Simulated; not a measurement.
## Au: single-point calculation

- system: Au (Fd-3m, 2 atoms in the cell)
- method: DFT, PBE, PAW with the program's default frozen-core files, scalar-relativistic, no spin polarisation

Its volume is 0.78 times that of the source entry. It belongs to a series of runs on one base structure; here: volume scaled by 0.78, PAW files, ecut 300. Figures and captions count atoms from 1; the log counts them from 0 in places.

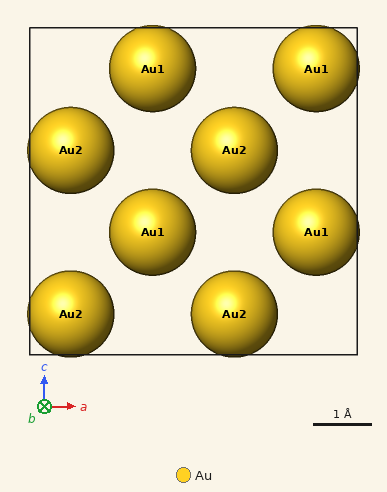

Figure 1. The structure as given in the input (spheres-only view of the cell 4 times as large as that of the calculation, set on its symmetry axes, along the b axis; atoms are numbered from 1 in the order of the input).

## Key numbers

```csv
quantity,value
outcome,converged
space group (tolerance 0.01 Å),Fd-3m (227)
electrons treated,38
free energy,−26296.1639 eV
Fermi energy,13.780 eV
pressure,27.36 GPa
largest force (length of the vector),under 0.001 eV/Å
hardware,"1 thread of AMD EPYC (Zen 3), 32 GiB of memory available, shared host"
wall time,2 s
peak memory,0.37 GiB
```

## Notes

Warnings of the run: the cutoff is below the recommended one. Spin–orbit coupling is left out, which matters for Au.

## The input
```yaml
crystal:
  lattice:
    - [0.0, 2.8365441024, 2.8365441024]
    - [2.8365441024, 0.0, 2.8365441024]
    - [2.8365441024, 2.8365441024, 0.0]
  atoms:
    - { symbol: Au, position: [-0.125, -0.125, -0.125] }
    - { symbol: Au, position: [0.125, 0.125, 0.125] }
kpoints:
  mp_grid: { grid: [12, 12, 12] }
scf:
  occupations: { method: fermi_dirac, width: 0.05 }
hamiltonian:
  xc: pbe
  pseudopotentials: { kind: paw }
output:
  forces: true
  stress: true
  eigenvalues: true
  write_density: true
  write_potential: true
  elf: true
  volumetric_format: npy
basis:
  ecutwfc: 300
```

Launch command:
```bash
dft run input.yaml --threads 1 --pin off --max-ram 2048MiB --backend cpu --events-out ev --progress --plain --runs-dir out
```

## Output
```
Warning: basis.ecutwfc = 300 eV is below the records' recommended 420 eV, and the density's cutoff is lower with it unless basis.ecutrho_ratio is high enough to keep the records' density cutoff: compare with a run at a higher cutoff
Engine: dft, x86_64-unknown-linux-gnu
Pseudopotentials: kind: paw
Pseudopotential: Au, paw, valence charge 19, recommended cutoff 420 eV (normal), Au.paw
Functional definition: PBE
  parameter kappa = 0.804
  parameter beta = 0.06672455060314922
  exchange = pbe_x(kappa = kappa, mu = beta*pi^2/3)
  correlation = pbe_c(beta = beta)
Crystal: 2 atoms, lattice volume = 45.646 Å³
Basis set: ecut = 300 eV, 537 PW (Γ), exchange–correlation on 48×48×48 points (8 copies of the dense FFT grid, shifted against one another)
Bands: 23, of which v1, the nominal top of the filled ones, is band 19 counted from 1 (18 counted from 0)
Symmetry: 48 space group operations
Space group: Fd-3m (ITA 227), of the structure as read, at distance tolerance 3.6e-5 Å
k-points: 72 of 1728
Non-local potential: Au, projectors of the file, l = 0: 3, l = 1: 2, l = 2: 2, l = 3: 1
PAW form: soft (Blöchl's): semilocal exchange-correlation on the pseudo side does not see the compensation charge
PAW one-centre angular grid: Au, 590 points (default); XC on 64 Gauss nodes
Initial density: superposition of atomic densities (neutral atoms: chi_scale 0, normalization atom), corrected by the library's trained network
Initial wavefunctions: pseudopotential atomic-orbital guess
Functional: x = pbe(κ = 0.804, μ = 0.2195149727645171), c = pbe(β = 0.06672455060314922)
SCF iter   1: F=—  HF=-26296.161595 eV  |F-HF|=—  |Δ(HF+E_count)|=         —  Δρ=6.76e-3  dr2=5.99e-3  ethr=1.77e-3  ⟨swp⟩=6.6  Hψ=7322  notcnv=0
preconditioner: auto → LDOS  [metal: Δε(μ)=0.029 eV  Ē_g=9.690 eV  σ=0.050 eV  W_gap=0.14  n_scr=14 (ndim 8)  ℏωp=25.8 eV  f_vac=0.093  D(μ)=1.35/eV (n_scr^D=14)  β→1.0]
SCF iter   2: F=—  HF=-26296.163981 eV  |F-HF|=—  |Δ(HF+E_count)|=   2.39e-3  Δρ=9.41e-4  dr2=2.55e-4  ethr=1.58e-5  ⟨swp⟩=2.1  Hψ=3855  notcnv=0
SCF iter   3: F=—  HF=-26296.164016 eV  |F-HF|=—  |Δ(HF+E_count)|=   3.53e-5  Δρ=6.46e-4  dr2=1.56e-4  ethr=6.71e-7  ⟨swp⟩=2.0  Hψ=3026  notcnv=0
SCF iter   4: F=—  HF=-26296.163971 eV  |F-HF|=—  |Δ(HF+E_count)|=   4.54e-5  Δρ=1.11e-4  dr2=3.70e-6  ethr=4.11e-7  ⟨swp⟩=2.1  Hψ=2454  notcnv=0
SCF iter   5: F=—  HF=-26296.163936 eV  |F-HF|=—  |Δ(HF+E_count)|=   3.43e-5  Δρ=1.39e-5  dr2=5.00e-8  ethr=9.73e-9  ⟨swp⟩=2.0  Hψ=2945  notcnv=0
SCF iter   6: F=-26296.163936 eV  HF=-26296.163936 eV  |F-HF|=2.87e-10  |Δ(HF+E_count)|=   5.08e-8  Δρ=1.27e-6  dr2=7.09e-10  ethr=1.32e-10  ⟨swp⟩=5.9  Hψ=9891  notcnv=0
SCF 1 converged in 6 iterations: F = -26296.163936 eV  dr2 = 7.09e-10
  greatest PAW one-centre occupation: 1.001 electrons in one spin orbital (limit 2), on the Au atom at site 1 (counted from 0), in its partial waves of l = 0
```

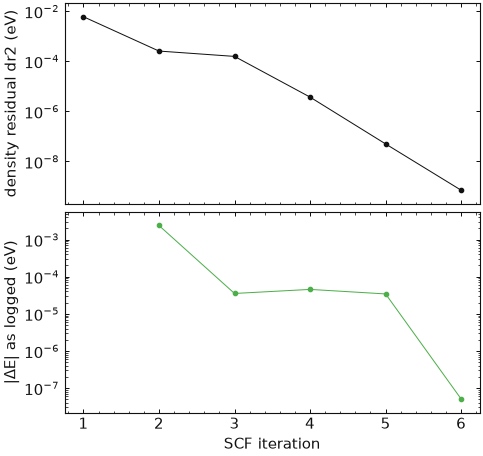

Figure 2. Convergence of the self-consistent field: density residual dr2 and size of the energy change against the SCF iteration. The residual falls at every step.

```
SCF converged after 6 iterations
Free energy (F): -26296.163936 eV
Harris-Foulkes:  -26296.163936 eV  (|F-HF|=2.87e-10)
Internal energy: -26296.153627 eV  (E = F + TS)
E sigma→0 (E₀):  -26296.158782 eV
Entropy (-TS):   -0.010309 eV (-5.155 meV/atom)
Fermi energy:    13.780499 eV
--- Per-component energies (eV) ---
  E_band       = -660.627355
  E_kinetic    = 1220.664131
  E_local      = -4959.121621  (includes V_loc(G=0)·N_el)
  E_nonlocal   = 144.025222
  E_hartree    = 2105.180573
  E_xc         = -458.156707
  E_vxc        = -553.155612  (∫ρ·V_xc dr)
  E_paw        = -19412.807305  (= ΣΔE_a)
  E_vpaw       = -723.403700  (= ΣTr[D̂ρ^β])
  E_aug_tail   = 0.005347  (compensation charges beyond the density's cutoff)
  E_ewald      = -4935.943269
  E_smearing   = -0.010309  (= −TS)
  E_closure    = 0.000000  (closes the sum)
  Σ components = -26296.163936   (vs F -26296.163936, Δ=0.00e0)
--- Forces (eV/Å), atoms counted from 1 ---
  atom   1  Au     0.00000000     0.00000000    -0.00000000
  atom   2  Au    -0.00000000     0.00000000     0.00000000
  max |Σ_I F_I| component: 2.78e-17 eV/Å
--- Stress (GPa, compression-positive) ---
       27.362757       0.000000      -0.000000
        0.000000      27.362757       0.000000
        0.000000      -0.000000      27.362757
  P = ⅓ Tr σ = 27.3628 GPa (273.628 kbar)
--- Band table (eV; the first three rows and the last of 72) ---
  k-point 0: bands = ["-91.4015", "-91.3175", "-43.0001", "-43.0001", "-43.0001", "-42.6418", "-42.6418", "-42.6418", "6.1746", "8.3472", "8.3472", "8.4591", "8.4591", "8.4591", "10.9356", "10.9356", "10.9356", "12.5157", "12.5157", "24.0970", "24.3103", "25.1554", "25.1554"]
  k-point 1: bands = ["-91.4005", "-91.3186", "-43.0023", "-43.0023", "-42.9984", "-42.6429", "-42.6391", "-42.6391", "6.2787", "8.2345", "8.2345", "8.4520", "8.6055", "8.6055", "10.8936", "10.9218", "10.9218", "12.5196", "12.5196", "22.7167", "24.0481", "24.4830", "24.4830"]
  k-point 2: bands = ["-91.3974", "-91.3217", "-43.0084", "-43.0084", "-42.9950", "-42.6478", "-42.6326", "-42.6326", "6.5729", "8.1391", "8.1391", "8.4276", "8.7798", "8.7798", "10.7978", "10.9063", "10.9063", "12.5123", "12.5123", "20.4400", "23.5640", "23.5640", "23.8255"]
  k-point 71: bands = ["-91.3596", "-91.3596", "-43.0649", "-43.0649", "-42.8212", "-42.8212", "-42.5746", "-42.5746", "7.7720", "7.7720", "8.5348", "8.5348", "9.7790", "9.7790", "10.0883", "10.0883", "12.8465", "12.8465", "14.1677", "14.1677", "16.4525", "16.4525", "26.4351"]
```

## File rho_z.tsv
```
# z_ang	rho[e/angstrom^3]
# format = dft-planar-average/11
# lattice	0.000000000	2.836544102	2.836544102
# lattice	2.836544102	0.000000000	2.836544102
# lattice	2.836544102	2.836544102	0.000000000
# sites	2
# site	79	-0.709136026	-0.709136026	-0.709136026
# site	79	0.709136026	0.709136026	0.709136026
0.000000	1.556293e0
0.167145	1.546028e0
0.334290	1.506495e0
0.501435	1.423210e0
0.668580	1.281847e0
0.835725	1.074941e0
1.002870	8.266243e-1
1.170015	5.817361e-1
1.337160	3.765379e-1
1.504305	2.366911e-1
1.671450	1.641950e-1
1.838595	1.324017e-1
2.005740	1.223252e-1
2.172885	1.324017e-1
2.340029	1.641950e-1
2.507174	2.366911e-1
2.674319	3.765379e-1
2.841464	5.817361e-1
3.008609	8.266243e-1
3.175754	1.074941e0
3.342899	1.281847e0
3.510044	1.423210e0
3.677189	1.506495e0
3.844334	1.546028e0
```

## File v_z.tsv
```
# z_ang	v_es[eV]	v_tot[eV]
# format = dft-planar-average/11
# xc	pbe
# density_cutoff_ev	1200
# datasets	Au=:simpson_from_first_knot:soft
# lattice	0.000000000	2.836544102	2.836544102
# lattice	2.836544102	0.000000000	2.836544102
# lattice	2.836544102	2.836544102	0.000000000
# sites	2
# site	79	-0.709136026	-0.709136026	-0.709136026
# site	79	0.709136026	0.709136026	0.709136026
0.000000	5.640813e-1	-1.366744e1
0.167145	1.002926e0	-1.310946e1
0.334290	2.192755e0	-1.156673e1
0.501435	3.789482e0	-9.434421e0
0.668580	5.398976e0	-7.154979e0
0.835725	6.919275e0	-4.863160e0
1.002870	8.580103e0	-2.366469e0
1.170015	1.051273e1	4.795359e-1
1.337160	1.260852e1	3.510960e0
1.504305	1.455849e1	6.316534e0
1.671450	1.596878e1	8.385324e0
1.838595	1.669647e1	9.405409e0
2.005740	1.690523e1	9.648933e0
2.172885	1.669647e1	9.405409e0
2.340029	1.596878e1	8.385324e0
2.507174	1.455849e1	6.316534e0
2.674319	1.260852e1	3.510960e0
2.841464	1.051273e1	4.795359e-1
3.008609	8.580103e0	-2.366469e0
3.175754	6.919275e0	-4.863160e0
3.342899	5.398976e0	-7.154979e0
3.510044	3.789482e0	-9.434421e0
3.677189	2.192755e0	-1.156673e1
3.844334	1.002926e0	-1.310946e1
```

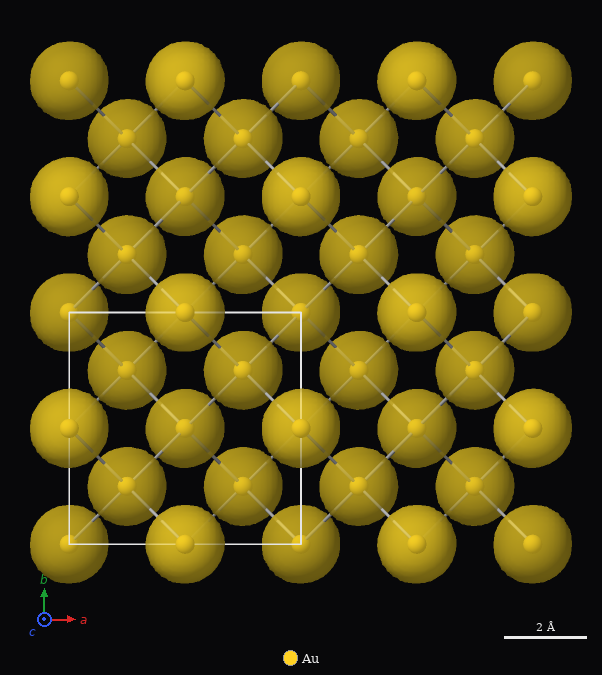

Figure 3. Isosurface of the valence charge density (pseudo) at 1 e/Å³ (yellow), seen along the c axis. Sticks mark near contacts. The outline is the cell set on symmetry axes. At this value the density breaks into separate islands; it holds about 75 % of the electrons treated as valence (semicore included). It is pinched off along the Au–Au (2.46 Å) contacts. On the grid the lowest density along these lines, outside the cores, is 0.65 e/Å³ (Au–Au, 2.46 Å). The fields are those of the smooth PAW valence density.

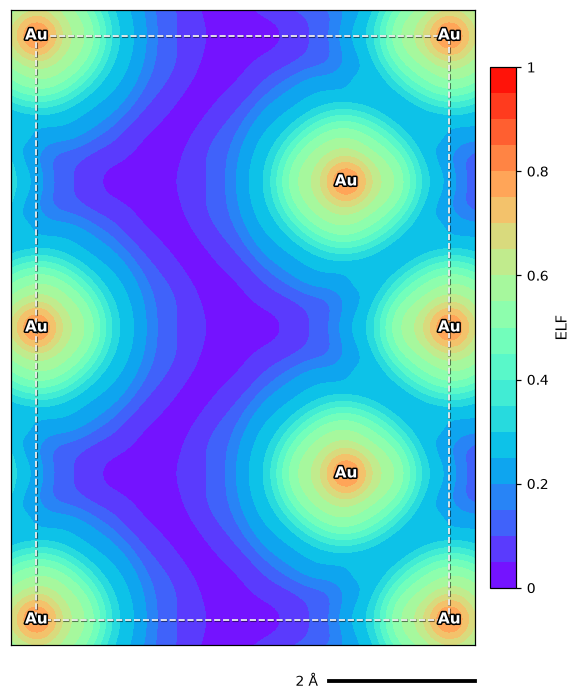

Figure 4. Electron localisation function on the (101) plane of the conventional cell. Atoms in the plane: Au. Au–Au (2.46 Å): the ELF is about 0.25 at the midpoint; no localised pair between them. The strong features right at Au lie inside the PAW spheres (semicore, d or f shells) and say nothing about bonding.
